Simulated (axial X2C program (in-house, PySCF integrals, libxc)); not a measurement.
## Relativistic diatomic calculation for SnP

SnP, single determinant with M_S = 1/2 and |Λ| = 0 (not the lowest found). Computed at this level: PBE0, spin-free X2C-1e, Sn dyall-cv3z, P dyall-v3z (cores contracted) (axial X2C program (in-house, PySCF integrals, libxc)).

**The input**
```
{"zs": [50, 15], "q": 0, "bas": ["dyall-cv3z", "dyall-v3z"], "levels": ["PBE0", "HF", "TPSS"], "cc": true, "r0": 2.32, "thr": -1.0, "nmax": 90, "npts": 10, "nst": 2, "ntry": 6}
```

The line is the task of a batch: nuclear charges, charge, bases, the levels to run, a first guess of the distance and further settings. This report covers PBE0 without spin-orbit coupling. The log is that of the reference distance 2.354 Å.

Hardware: 1 thread of Arm Neoverse V1, 24 GiB of memory available, shared host.

The run was one of a batch that the task file lists, launched with:
```bash
python <driver script> task.json out
```

**Log**
```
spin-free X2C-1e  PBE0
basis functions 175  fitting functions 942  grid points 5079
iter        total energy     max residual
   1      -6517.722458302     4.36e+00
   2      -6518.266205820     1.24e-01
   3      -6518.270374565     8.84e-02
   4      -6518.272380165     3.20e-02
   5      -6518.272534560     1.85e-02
   6      -6518.272721058     7.96e-04
   7      -6518.272722750     2.31e-04
   8      -6518.272723603     2.34e-04
   9      -6518.272724845     1.02e-04
  10      -6518.272725989     1.50e-04
  11      -6518.272726413     1.11e-04
  12      -6518.272726544     2.98e-05
  13      -6518.272726555     5.14e-06
  14      -6518.272726555     8.37e-07
converged
one-electron -9300.63110609  Coulomb 2803.26497395  exact exchange -46.64146473  xc functional -142.86449596  nuclear repulsion 168.59936627
```

**The points of the curve**

```tsv
R (Å)	E (hartree)	dipole (D; origin at the first atom, positive when the second is positive)	highest filled (eV)	lowest empty (eV)
2.048	−6518.261467	−2.26	−6.71	−4.43
2.142	−6518.273870	−2.46	−6.52	−4.51
2.213	−6518.277000	−2.60	−6.39	−4.55
2.283	−6518.276278	−2.75	−6.26	−4.57
2.354	−6518.272727	−2.89	−6.14	−4.58
2.436	−6518.266162	−2.95	−5.98	−4.57
2.519	−6518.258403	−2.84	−5.84	−4.56
2.625	−6518.248138	−2.62	−5.72	−4.53
2.754	−6518.236177	−2.32	−5.60	−4.49
```

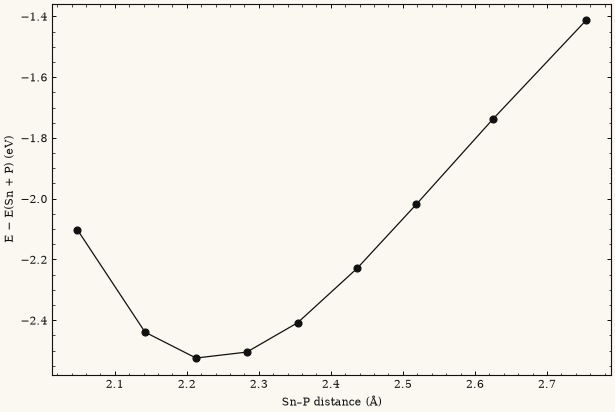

*Energy at 9 bond lengths, for one set of occupations held fixed; the line joins the points.*

A polynomial of degree 6 through 8 points gives rₑ = 2.233 Å, ωₑ = 462.0 cm⁻¹, ωₑxₑ = 1.8 cm⁻¹ and Bₑ = 0.1374 cm⁻¹. The minimum lies 2.53 eV below Sn + P, each computed as one determinant at the same level.

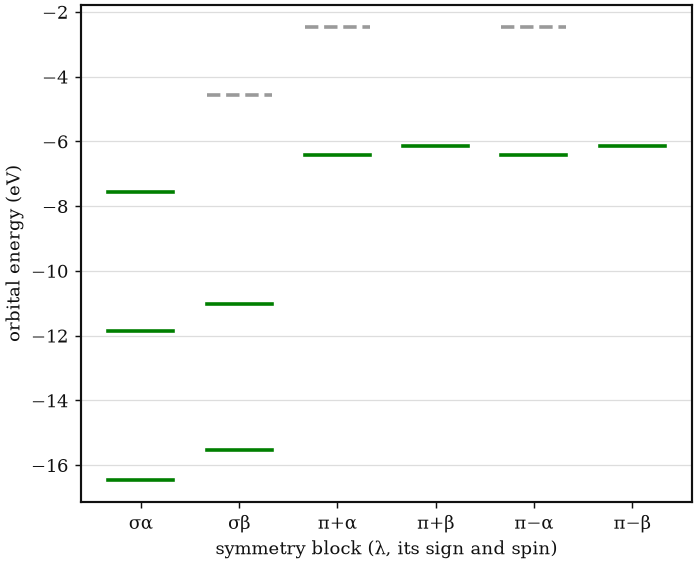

*Orbital energies near the frontier at 2.35 Å, filled (solid) and empty (dashed); a label such as π−α means λ = −1 and α spin.*

The highest filled orbital (π−β; 59 % P p, 37 % Sn p) lies at −6.14 eV, the lowest empty one (σβ; 49 % P p, 39 % Sn p) at −4.58 eV.

**Summary**

| quantity | value |
| --- | --- |
| outcome | converged |
| bond length rₑ | 2.233 Å |
| ωₑ | 462.0 cm⁻¹ |
| energy at the minimum | −6518.27714 hartree |
| depth below the fragments | 2.53 eV |
| largest ⟨S²⟩ along the curve | 1.67 |
| wall time | 7.2 s |
| peak memory | 0.58 GiB |

**Remarks**

⟨S²⟩ reaches 1.67 where a pure state of this multiplicity has 0.75, so the determinant is spin-contaminated. Limits: 9 of the 10 points asked for were kept.
